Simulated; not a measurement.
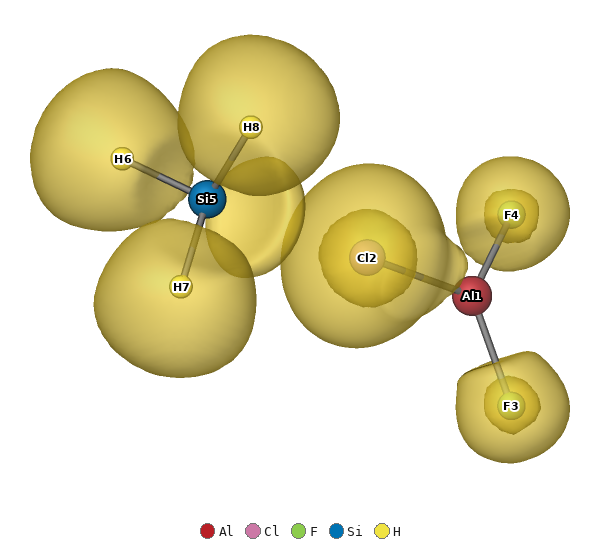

AlClF₂···H₃Si (doublet). Isosurface of the electron localisation function at 0.75 (yellow), seen at an oblique angle. Only the valence region is drawn (cores and ρ < 0.01 e/Å³ removed).

Not at a stationary point (largest force 1.7 eV/Å).

All numbers below come from UKS PBE0/def2-SVP.

Input

```
crystal:
  periodic: [false, false, false]
  atoms:
    - { symbol: Al, position_ang: [0.0, 0.0, 0.0] }
    - { symbol: Cl, position_ang: [0.0, 0.0, 2.48] }
    - { symbol: F, position_ang: [1.4635, 0.0, -0.845] }
    - { symbol: F, position_ang: [-1.4635, 0.0, -0.845] }
    - { symbol: Si, position_ang: [0.0, 0.0, 4.91] }
    - { symbol: H, position_ang: [-0.7436, -1.1581, 5.3974] }
    - { symbol: H, position_ang: [1.3747, -0.0649, 5.3974] }
    - { symbol: H, position_ang: [-0.6311, 1.223, 5.3974] }
magnetization:
  spin_polarized: true
  initial_magnetization: 1
basis:
  gaussian: { orbitals: def2-SVP }
hamiltonian:
  xc: pbe0
relax:
  f_tol: 0.15
  max_steps: 25
  restrain:
    - { distance: [1, 4], at: 3.33, k: 30.0 }
    - { distance: [0, 1], at: 2.23, k: 30.0 }
output:
  orbitals: {}
```

Run with:

```sh
dft run input.yaml --threads 4 --pin off --max-ram 5120MiB --backend cpu --events-out ev --progress --plain --runs-dir out
```

The fields are those of the run's last geometry, not of the input's.

Where are the electrons localised?

Answer. At this value the surface marks out three regions around hydrogen nuclei, one region on Cl in which the atom's valence shell and bonds are merged, one lobe on Si, pointing away from the bonds (non-bonding electrons) and two regions wrapped around F (the valence shell of each).

Values along some short contacts:
Si5···Cl2 (3.34 Å): the ELF dips to about 0.10 between them. Al–F (1.65 Å): the ELF peaks at about 0.85 in the valence shell of F, 0.6 Å from its nucleus, and is about 0.30 at the midpoint.

Cost: the PBE0/def2-SVP relaxation behind this (8 atoms in its input) needed 15 s (wall time) on 4 threads of Arm Neoverse V1, with a peak memory of 0.29 GiB. The host was shared, so the time is rough. The program was a development build.
